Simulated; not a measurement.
Molecular dynamics of CH5AlO (part 1 of 3)

The run: molecular dynamics of CH5AlO. Method and program: RKS PBE-D4/def2-SVP.

It belongs to a series of runs on one base structure; here: dynamics from the start. Figures and captions count atoms from 1; the log counts them from 0 in places.

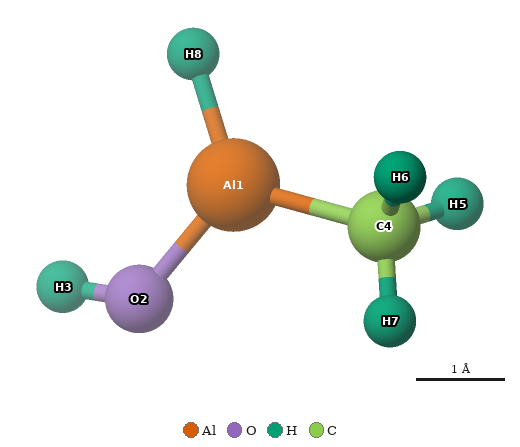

**Figure 1.** The input geometry (ball-and-stick view, seen at a tilt; atoms are numbered from 1 in the order of the input). Sticks mark near contacts. Bond lengths as drawn: Al–C 1.95 Å, Al–H 1.61 Å, Al–O 1.73 Å, C–H 1.11 Å and H–O 0.97 Å.

The input:
```yaml
crystal:
  periodic: [false, false, false]
  atoms:
    - { symbol: Al, position_ang: [-0.032977, -0.101592, -0.048722] }
    - { symbol: O, position_ang: [-0.019265, 0.060296, 1.669518] }
    - { symbol: H, position_ang: [-0.828827, 0.017172, 2.202596] }
    - { symbol: C, position_ang: [1.695253, 0.007532, -0.955162] }
    - { symbol: H, position_ang: [1.945479, -0.957401, -1.448116] }
    - { symbol: H, position_ang: [1.687401, 0.776029, -1.757862] }
    - { symbol: H, position_ang: [2.516017, 0.251771, -0.250033] }
    - { symbol: H, position_ang: [-1.43688, -0.335307, -0.790919] }
basis:
  gaussian: { orbitals: def2-SVP }
hamiltonian:
  xc: pbe
  dispersion: d4
md:
  timestep: 0.5
  n_steps: 250
  ensemble: nvt_nose_hoover
  temperature: 100.0
  initial_velocities: maxwell_boltzmann
  seed: 18793
  nose_hoover: { tau: 50.0, chain_length: 1 }
```

Machine: 1 thread of Arm Neoverse V1, 24 GiB of memory available, shared host.

Command:
```bash
dft run input.yaml --threads 1 --pin off --max-ram 2048MiB --backend cpu --events-out ev --progress --plain --runs-dir out
```

Output:
```
Engine: dft, aarch64-unknown-linux-gnu
Functional definition: PBE
  parameter kappa = 0.804
  parameter beta = 0.06672455060314922
  exchange = pbe_x(kappa = kappa, mu = beta*pi^2/3)
  correlation = pbe_c(beta = beta)
784 factors; their error is unknown
mean field evaluation 1: about -9738.5181 eV, gradient 7.9e1 eV
mean field evaluation 2: about -9671.6114 eV, gradient 1.7e2 eV
mean field evaluation 4: about -9751.2221 eV, gradient 1.4e1 eV
mean field evaluation 8: about -9751.7262 eV, gradient 1.4e-1 eV
mean field evaluation 16: about -9751.6942 eV, gradient 3.8e-5 eV
mean field -9751.69417380 eV, -358.3681509513 hartree, gradient 3.8e-5 eV, S^2 0.000000; 0 other end points of the search recorded, 0 dependent functions left out
the calculation of the forces begins
reference -9751.69421035 eV, -358.3681522947 hartree; 16, 16 occupied and 55, 55 virtual orbitals, 784 factors
md step     0: t =     0.00 fs  T =   100.0 K  F+E_penalty+E_count = -9751.79519200 eV  E_kin = 0.077556 eV  conserved = -9751.71763600 eV  (25 SCF iters)
these checks for a lower state are left out or cut short: starts, cluster_reference, orbital_swaps, neighbouring_geometries, increment
784 factors; their error is unknown
mean field -9751.69271103 eV, -358.3680971955 hartree, gradient 1.9e-5 eV, S^2 0.000000; 0 other end points of the search recorded, 0 dependent functions left out
the calculation of the forces begins
reference -9751.69274758 eV, -358.3680985389 hartree; 16, 16 occupied and 55, 55 virtual orbitals, 784 factors
md step     1: t =     0.50 fs  T =    98.2 K  F+E_penalty+E_count = -9751.79376893 eV  E_kin = 0.076159 eV  conserved = -9751.71760968 eV  (27 SCF iters)
[... from here on the SCF iterations and repeated set-up lines of each step are left out, up to the last step ...]
md step     2: t =     1.00 fs  T =    93.6 K  F+E_penalty+E_count = -9751.79015924 eV  E_kin = 0.072604 eV  conserved = -9751.71755583 eV  (27 SCF iters)
md step     3: t =     1.50 fs  T =    87.3 K  F+E_penalty+E_count = -9751.78518355 eV  E_kin = 0.067692 eV  conserved = -9751.71749337 eV  (28 SCF iters)
md step     4: t =     2.00 fs  T =    80.4 K  F+E_penalty+E_count = -9751.77980502 eV  E_kin = 0.062367 eV  conserved = -9751.71744243 eV  (28 SCF iters)
md step     5: t =     2.50 fs  T =    74.0 K  F+E_penalty+E_count = -9751.77481832 eV  E_kin = 0.057412 eV  conserved = -9751.71741580 eV  (28 SCF iters)
md step     6: t =     3.00 fs  T =    68.7 K  F+E_penalty+E_count = -9751.77064945 eV  E_kin = 0.053252 eV  conserved = -9751.71741457 eV  (28 SCF iters)
md step     7: t =     3.50 fs  T =    64.4 K  F+E_penalty+E_count = -9751.76733475 eV  E_kin = 0.049932 eV  conserved = -9751.71742992 eV  (28 SCF iters)
md step     8: t =     4.00 fs  T =    60.9 K  F+E_penalty+E_count = -9751.76465318 eV  E_kin = 0.047244 eV  conserved = -9751.71744911 eV  (28 SCF iters)
md step     9: t =     4.50 fs  T =    57.9 K  F+E_penalty+E_count = -9751.76231976 eV  E_kin = 0.044913 eV  conserved = -9751.71746215 eV  (28 SCF iters)
md step    10: t =     5.00 fs  T =    55.1 K  F+E_penalty+E_count = -9751.76014281 eV  E_kin = 0.042753 eV  conserved = -9751.71746465 eV  (28 SCF iters)
md step    11: t =     5.50 fs  T =    52.5 K  F+E_penalty+E_count = -9751.75809415 eV  E_kin = 0.040733 eV  conserved = -9751.71745768 eV  (28 SCF iters)
md step    12: t =     6.00 fs  T =    50.2 K  F+E_penalty+E_count = -9751.75629296 eV  E_kin = 0.038968 eV  conserved = -9751.71744578 eV  (28 SCF iters)
md step    13: t =     6.50 fs  T =    48.5 K  F+E_penalty+E_count = -9751.75493318 eV  E_kin = 0.037646 eV  conserved = -9751.71743491 eV  (28 SCF iters)
md step    14: t =     7.00 fs  T =    47.6 K  F+E_penalty+E_count = -9751.75418865 eV  E_kin = 0.036937 eV  conserved = -9751.71743050 eV  (27 SCF iters)
md step    15: t =     7.50 fs  T =    47.6 K  F+E_penalty+E_count = -9751.75412648 eV  E_kin = 0.036903 eV  conserved = -9751.71743608 eV  (28 SCF iters)
md step    16: t =     8.00 fs  T =    48.3 K  F+E_penalty+E_count = -9751.75465419 eV  E_kin = 0.037453 eV  conserved = -9751.71745175 eV  (28 SCF iters)
md step    17: t =     8.50 fs  T =    49.4 K  F+E_penalty+E_count = -9751.75552242 eV  E_kin = 0.038342 eV  conserved = -9751.71747344 eV  (28 SCF iters)
md step    18: t =     9.00 fs  T =    50.6 K  F+E_penalty+E_count = -9751.75638921 eV  E_kin = 0.039236 eV  conserved = -9751.71749478 eV  (26 SCF iters)
md step    19: t =     9.50 fs  T =    51.3 K  F+E_penalty+E_count = -9751.75691912 eV  E_kin = 0.039803 eV  conserved = -9751.71751015 eV  (28 SCF iters)
md step    20: t =    10.00 fs  T =    51.3 K  F+E_penalty+E_count = -9751.75686894 eV  E_kin = 0.039802 eV  conserved = -9751.71751757 eV  (28 SCF iters)
md step    21: t =    10.50 fs  T =    50.4 K  F+E_penalty+E_count = -9751.75611763 eV  E_kin = 0.039109 eV  conserved = -9751.71751878 eV  (28 SCF iters)
md step    22: t =    11.00 fs  T =    48.6 K  F+E_penalty+E_count = -9751.75464229 eV  E_kin = 0.037699 eV  conserved = -9751.71751601 eV  (28 SCF iters)
md step    23: t =    11.50 fs  T =    45.9 K  F+E_penalty+E_count = -9751.75248691 eV  E_kin = 0.035614 eV  conserved = -9751.71750893 eV  (28 SCF iters)
md step    24: t =    12.00 fs  T =    42.5 K  F+E_penalty+E_count = -9751.74977031 eV  E_kin = 0.032976 eV  conserved = -9751.71749383 eV  (28 SCF iters)
md step    25: t =    12.50 fs  T =    38.7 K  F+E_penalty+E_count = -9751.74673695 eV  E_kin = 0.030029 eV  conserved = -9751.71746832 eV  (28 SCF iters)
md step    26: t =    13.00 fs  T =    35.0 K  F+E_penalty+E_count = -9751.74379412 eV  E_kin = 0.027180 eV  conserved = -9751.71743431 eV  (28 SCF iters)
md step    27: t =    13.50 fs  T =    32.2 K  F+E_penalty+E_count = -9751.74147826 eV  E_kin = 0.024955 eV  conserved = -9751.71740007 eV  (28 SCF iters)
md step    28: t =    14.00 fs  T =    30.8 K  F+E_penalty+E_count = -9751.74032686 eV  E_kin = 0.023884 eV  conserved = -9751.71737730 eV  (28 SCF iters)
md step    29: t =    14.50 fs  T =    31.3 K  F+E_penalty+E_count = -9751.74069529 eV  E_kin = 0.024313 eV  conserved = -9751.71737654 eV  (22 SCF iters)
md step    30: t =    15.00 fs  T =    33.8 K  F+E_penalty+E_count = -9751.74259186 eV  E_kin = 0.026249 eV  conserved = -9751.71740239 eV  (22 SCF iters)
md step    31: t =    15.50 fs  T =    37.8 K  F+E_penalty+E_count = -9751.74560549 eV  E_kin = 0.029291 eV  conserved = -9751.71745086 eV  (28 SCF iters)
md step    32: t =    16.00 fs  T =    42.1 K  F+E_penalty+E_count = -9751.74896921 eV  E_kin = 0.032685 eV  conserved = -9751.71750907 eV  (28 SCF iters)
md step    33: t =    16.50 fs  T =    45.8 K  F+E_penalty+E_count = -9751.75175986 eV  E_kin = 0.035527 eV  conserved = -9751.71755938 eV  (27 SCF iters)
md step    34: t =    17.00 fs  T =    47.8 K  F+E_penalty+E_count = -9751.75317971 eV  E_kin = 0.037035 eV  conserved = -9751.71758408 eV  (28 SCF iters)
md step    35: t =    17.50 fs  T =    47.5 K  F+E_penalty+E_count = -9751.75283160 eV  E_kin = 0.036816 eV  conserved = -9751.71757302 eV  (28 SCF iters)
md step    36: t =    18.00 fs  T =    45.2 K  F+E_penalty+E_count = -9751.75087530 eV  E_kin = 0.035022 eV  conserved = -9751.71752903 eV  (28 SCF iters)
md step    37: t =    18.50 fs  T =    41.7 K  F+E_penalty+E_count = -9751.74798182 eV  E_kin = 0.032304 eV  conserved = -9751.71746854 eV  (28 SCF iters)
md step    38: t =    19.00 fs  T =    38.1 K  F+E_penalty+E_count = -9751.74507865 eV  E_kin = 0.029563 eV  conserved = -9751.71741531 eV  (26 SCF iters)
md step    39: t =    19.50 fs  T =    35.6 K  F+E_penalty+E_count = -9751.74298396 eV  E_kin = 0.027599 eV  conserved = -9751.71738930 eV  (22 SCF iters)
md step    40: t =    20.00 fs  T =    34.6 K  F+E_penalty+E_count = -9751.74209933 eV  E_kin = 0.026810 eV  conserved = -9751.71739676 eV  (22 SCF iters)
md step    41: t =    20.50 fs  T =    34.9 K  F+E_penalty+E_count = -9751.74231173 eV  E_kin = 0.027097 eV  conserved = -9751.71742764 eV  (22 SCF iters)
md step    42: t =    21.00 fs  T =    36.1 K  F+E_penalty+E_count = -9751.74314337 eV  E_kin = 0.028005 eV  conserved = -9751.71746216 eV  (28 SCF iters)
md step    43: t =    21.50 fs  T =    37.4 K  F+E_penalty+E_count = -9751.74405332 eV  E_kin = 0.029015 eV  conserved = -9751.71748168 eV  (28 SCF iters)
md step    44: t =    22.00 fs  T =    38.4 K  F+E_penalty+E_count = -9751.74472591 eV  E_kin = 0.029818 eV  conserved = -9751.71747751 eV  (28 SCF iters)
md step    45: t =    22.50 fs  T =    39.3 K  F+E_penalty+E_count = -9751.74521072 eV  E_kin = 0.030460 eV  conserved = -9751.71745310 eV  (28 SCF iters)
md step    46: t =    23.00 fs  T =    40.4 K  F+E_penalty+E_count = -9751.74587325 eV  E_kin = 0.031295 eV  conserved = -9751.71742099 eV  (28 SCF iters)
md step    47: t =    23.50 fs  T =    42.3 K  F+E_penalty+E_count = -9751.74720457 eV  E_kin = 0.032801 eV  conserved = -9751.71739607 eV  (21 SCF iters)
md step    48: t =    24.00 fs  T =    45.6 K  F+E_penalty+E_count = -9751.74958853 eV  E_kin = 0.035354 eV  conserved = -9751.71738972 eV  (22 SCF iters)
md step    49: t =    24.50 fs  T =    50.4 K  F+E_penalty+E_count = -9751.75312128 eV  E_kin = 0.039052 eV  conserved = -9751.71740615 eV  (22 SCF iters)
md step    50: t =    25.00 fs  T =    56.3 K  F+E_penalty+E_count = -9751.75754467 eV  E_kin = 0.043646 eV  conserved = -9751.71744110 eV  (28 SCF iters)
md step    51: t =    25.50 fs  T =    62.7 K  F+E_penalty+E_count = -9751.76230977 eV  E_kin = 0.048602 eV  conserved = -9751.71748419 eV  (28 SCF iters)
md step    52: t =    26.00 fs  T =    68.7 K  F+E_penalty+E_count = -9751.76673793 eV  E_kin = 0.053253 eV  conserved = -9751.71752307 eV  (28 SCF iters)
md step    53: t =    26.50 fs  T =    73.5 K  F+E_penalty+E_count = -9751.77021343 eV  E_kin = 0.056991 eV  conserved = -9751.71754839 eV  (28 SCF iters)
md step    54: t =    27.00 fs  T =    76.6 K  F+E_penalty+E_count = -9751.77233028 eV  E_kin = 0.059405 eV  conserved = -9751.71755706 eV  (28 SCF iters)
md step    55: t =    27.50 fs  T =    77.8 K  F+E_penalty+E_count = -9751.77294175 eV  E_kin = 0.060339 eV  conserved = -9751.71755243 eV  (28 SCF iters)
md step    56: t =    28.00 fs  T =    77.2 K  F+E_penalty+E_count = -9751.77211446 eV  E_kin = 0.059846 eV  conserved = -9751.71753992 eV  (27 SCF iters)
md step    57: t =    28.50 fs  T =    74.9 K  F+E_penalty+E_count = -9751.77004558 eV  E_kin = 0.058112 eV  conserved = -9751.71752287 eV  (28 SCF iters)
md step    58: t =    29.00 fs  T =    71.4 K  F+E_penalty+E_count = -9751.76700982 eV  E_kin = 0.055408 eV  conserved = -9751.71750087 eV  (26 SCF iters)
md step    59: t =    29.50 fs  T =    67.2 K  F+E_penalty+E_count = -9751.76336093 eV  E_kin = 0.052083 eV  conserved = -9751.71747241 eV  (28 SCF iters)
md step    60: t =    30.00 fs  T =    62.6 K  F+E_penalty+E_count = -9751.75954994 eV  E_kin = 0.048586 eV  conserved = -9751.71743900 eV  (28 SCF iters)
md step    61: t =    30.50 fs  T =    58.6 K  F+E_penalty+E_count = -9751.75610030 eV  E_kin = 0.045434 eV  conserved = -9751.71740685 eV  (28 SCF iters)
md step    62: t =    31.00 fs  T =    55.6 K  F+E_penalty+E_count = -9751.75351413 eV  E_kin = 0.043124 eV  conserved = -9751.71738448 eV  (28 SCF iters)
md step    63: t =    31.50 fs  T =    54.2 K  F+E_penalty+E_count = -9751.75214241 eV  E_kin = 0.042006 eV  conserved = -9751.71737874 eV  (29 SCF iters)
md step    64: t =    32.00 fs  T =    54.4 K  F+E_penalty+E_count = -9751.75207919 eV  E_kin = 0.042179 eV  conserved = -9751.71739083 eV  (28 SCF iters)
md step    65: t =    32.50 fs  T =    56.0 K  F+E_penalty+E_count = -9751.75313152 eV  E_kin = 0.043461 eV  conserved = -9751.71741781 eV  (28 SCF iters)
md step    66: t =    33.00 fs  T =    58.6 K  F+E_penalty+E_count = -9751.75486816 eV  E_kin = 0.045434 eV  conserved = -9751.71745213 eV  (28 SCF iters)
md step    67: t =    33.50 fs  T =    61.3 K  F+E_penalty+E_count = -9751.75673466 eV  E_kin = 0.047555 eV  conserved = -9751.71748460 eV  (28 SCF iters)
md step    68: t =    34.00 fs  T =    63.6 K  F+E_penalty+E_count = -9751.75819952 eV  E_kin = 0.049301 eV  conserved = -9751.71750602 eV  (28 SCF iters)
md step    69: t =    34.50 fs  T =    64.9 K  F+E_penalty+E_count = -9751.75889975 eV  E_kin = 0.050312 eV  conserved = -9751.71750993 eV  (28 SCF iters)
md step    70: t =    35.00 fs  T =    65.1 K  F+E_penalty+E_count = -9751.75874478 eV  E_kin = 0.050495 eV  conserved = -9751.71749506 eV  (28 SCF iters)
md step    71: t =    35.50 fs  T =    64.5 K  F+E_penalty+E_count = -9751.75793629 eV  E_kin = 0.050038 eV  conserved = -9751.71746745 eV  (27 SCF iters)
md step    72: t =    36.00 fs  T =    63.6 K  F+E_penalty+E_count = -9751.75687414 eV  E_kin = 0.049329 eV  conserved = -9751.71743948 eV  (27 SCF iters)
md step    73: t =    36.50 fs  T =    62.9 K  F+E_penalty+E_count = -9751.75596438 eV  E_kin = 0.048757 eV  conserved = -9751.71742507 eV  (28 SCF iters)
md step    74: t =    37.00 fs  T =    62.6 K  F+E_penalty+E_count = -9751.75540681 eV  E_kin = 0.048518 eV  conserved = -9751.71743221 eV  (28 SCF iters)
md step    75: t =    37.50 fs  T =    62.5 K  F+E_penalty+E_count = -9751.75507476 eV  E_kin = 0.048488 eV  conserved = -9751.71745746 eV  (28 SCF iters)
md step    76: t =    38.00 fs  T =    62.3 K  F+E_penalty+E_count = -9751.75456891 eV  E_kin = 0.048283 eV  conserved = -9751.71748665 eV  (28 SCF iters)
md step    77: t =    38.50 fs  T =    61.2 K  F+E_penalty+E_count = -9751.75343466 eV  E_kin = 0.047464 eV  conserved = -9751.71750179 eV  (26 SCF iters)
md step    78: t =    39.00 fs  T =    59.1 K  F+E_penalty+E_count = -9751.75143843 eV  E_kin = 0.045805 eV  conserved = -9751.71749036 eV  (28 SCF iters)
md step    79: t =    39.50 fs  T =    56.1 K  F+E_penalty+E_count = -9751.74876163 eV  E_kin = 0.043483 eV  conserved = -9751.71745147 eV  (28 SCF iters)
md step    80: t =    40.00 fs  T =    53.0 K  F+E_penalty+E_count = -9751.74601308 eV  E_kin = 0.041091 eV  conserved = -9751.71739702 eV  (28 SCF iters)
md step    81: t =    40.50 fs  T =    50.9 K  F+E_penalty+E_count = -9751.74404491 eV  E_kin = 0.039465 eV  conserved = -9751.71734674 eV  (28 SCF iters)
md step    82: t =    41.00 fs  T =    50.8 K  F+E_penalty+E_count = -9751.74364474 eV  E_kin = 0.039381 eV  conserved = -9751.71732033 eV  (28 SCF iters)
md step    83: t =    41.50 fs  T =    53.2 K  F+E_penalty+E_count = -9751.74522701 eV  E_kin = 0.041254 eV  conserved = -9751.71732939 eV  (28 SCF iters)
md step    84: t =    42.00 fs  T =    58.0 K  F+E_penalty+E_count = -9751.74864904 eV  E_kin = 0.044958 eV  conserved = -9751.71737255 eV  (28 SCF iters)
md step    85: t =    42.50 fs  T =    64.3 K  F+E_penalty+E_count = -9751.75322937 eV  E_kin = 0.049836 eV  conserved = -9751.71743555 eV  (28 SCF iters)
md step    86: t =    43.00 fs  T =    70.8 K  F+E_penalty+E_count = -9751.75796639 eV  E_kin = 0.054915 eV  conserved = -9751.71749712 eV  (28 SCF iters)
md step    87: t =    43.50 fs  T =    76.4 K  F+E_penalty+E_count = -9751.76187075 eV  E_kin = 0.059221 eV  conserved = -9751.71753730 eV  (28 SCF iters)
md step    88: t =    44.00 fs  T =    80.1 K  F+E_penalty+E_count = -9751.76427783 eV  E_kin = 0.062092 eV  conserved = -9751.71754592 eV  (27 SCF iters)
md step    89: t =    44.50 fs  T =    81.7 K  F+E_penalty+E_count = -9751.76501125 eV  E_kin = 0.063337 eV  conserved = -9751.71752649 eV  (28 SCF iters)
md step    90: t =    45.00 fs  T =    81.5 K  F+E_penalty+E_count = -9751.76433580 eV  E_kin = 0.063192 eV  conserved = -9751.71749355 eV  (28 SCF iters)
md step    91: t =    45.50 fs  T =    80.1 K  F+E_penalty+E_count = -9751.76273873 eV  E_kin = 0.062120 eV  conserved = -9751.71746454 eV  (28 SCF iters)
md step    92: t =    46.00 fs  T =    78.1 K  F+E_penalty+E_count = -9751.76066343 eV  E_kin = 0.060547 eV  conserved = -9751.71745047 eV  (28 SCF iters)
md step    93: t =    46.50 fs  T =    75.7 K  F+E_penalty+E_count = -9751.75833791 eV  E_kin = 0.058698 eV  conserved = -9751.71745056 eV  (27 SCF iters)
md step    94: t =    47.00 fs  T =    73.0 K  F+E_penalty+E_count = -9751.75577570 eV  E_kin = 0.056594 eV  conserved = -9751.71745543 eV  (28 SCF iters)
md step    95: t =    47.50 fs  T =    69.9 K  F+E_penalty+E_count = -9751.75291394 eV  E_kin = 0.054183 eV  conserved = -9751.71745382 eV  (28 SCF iters)
md step    96: t =    48.00 fs  T =    66.4 K  F+E_penalty+E_count = -9751.74978279 eV  E_kin = 0.051496 eV  conserved = -9751.71744008 eV  (26 SCF iters)
md step    97: t =    48.50 fs  T =    62.9 K  F+E_penalty+E_count = -9751.74659831 eV  E_kin = 0.048748 eV  conserved = -9751.71741600 eV  (28 SCF iters)
md step    98: t =    49.00 fs  T =    59.7 K  F+E_penalty+E_count = -9751.74373863 eV  E_kin = 0.046310 eV  conserved = -9751.71738877 eV  (28 SCF iters)
md step    99: t =    49.50 fs  T =    57.5 K  F+E_penalty+E_count = -9751.74163171 eV  E_kin = 0.044606 eV  conserved = -9751.71736741 eV  (28 SCF iters)
md step   100: t =    50.00 fs  T =    56.7 K  F+E_penalty+E_count = -9751.74061623 eV  E_kin = 0.043974 eV  conserved = -9751.71735839 eV  (28 SCF iters)
md step   101: t =    50.50 fs  T =    57.5 K  F+E_penalty+E_count = -9751.74083663 eV  E_kin = 0.044568 eV  conserved = -9751.71736403 eV  (28 SCF iters)
md step   102: t =    51.00 fs  T =    59.7 K  F+E_penalty+E_count = -9751.74220208 eV  E_kin = 0.046307 eV  conserved = -9751.71738220 eV  (28 SCF iters)
md step   103: t =    51.50 fs  T =    63.1 K  F+E_penalty+E_count = -9751.74441474 eV  E_kin = 0.048909 eV  conserved = -9751.71740812 eV  (28 SCF iters)
md step   104: t =    52.00 fs  T =    67.0 K  F+E_penalty+E_count = -9751.74705011 eV  E_kin = 0.051961 eV  conserved = -9751.71743471 eV  (28 SCF iters)
md step   105: t =    52.50 fs  T =    71.0 K  F+E_penalty+E_count = -9751.74966758 eV  E_kin = 0.055032 eV  conserved = -9751.71745541 eV  (28 SCF iters)
```

The PBE-D4/def2-SVP dynamics run behind this (8 atoms in its input) needed 6.6 min of wall time on one thread of Arm Neoverse V1. The machine was shared with other jobs. The program was a development build.
